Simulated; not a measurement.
# MoSO, MoSeS and MoTeS: how the bands change down the column

MoSO, MoSeS and MoTeS in single layers of one structure, each from a PBE calculation with spin–orbit coupling by the program. They differ in one element alone, O, Se and Te, which stand in one column of the periodic table. Each panel has its zero at its own valence-band top.

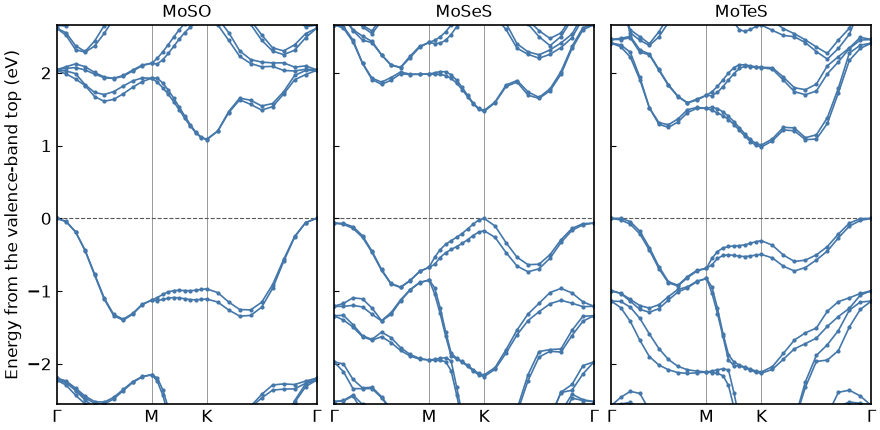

| compound | a (Å) | gap on the path (eV) | kind | valence top | conduction bottom |
| --- | --- | --- | --- | --- | --- |
| MoSO | 3.00 | 1.08 | indirect | Γ | K |
| MoSeS | 3.25 | 1.47 | direct | K | K |
| MoTeS | 3.37 | 0.98 | indirect | Γ | K |

The gap doesn't follow the column: MoSO has 1.08 eV, MoSeS has 1.47 eV and MoTeS has 0.98 eV. MoSO is indirect, MoSeS is direct and MoTeS is indirect. Spin–orbit coupling is included.

What the underlying runs cost (SCF and bands, PBE, spin-orbit, 3 atoms, cutoff 420 eV), on shared hosts:

| formula | k-mesh | hardware | wall time |
| --- | --- | --- | --- |
| MoSO | 12×12×1 | 4 threads of Arm Neoverse V1 | 27 s |
| MoSeS | 9×9×1 | 1 × NVIDIA H100 80GB HBM3 (shared by up to 6 runs) with 3 threads of AMD EPYC 7R13 (Zen 3) | 13 s |
| TeMoS | 9×9×1 | 1 × NVIDIA H100 80GB HBM3 (shared by up to 6 runs) with 3 threads of AMD EPYC 7R13 (Zen 3) | 18 s |
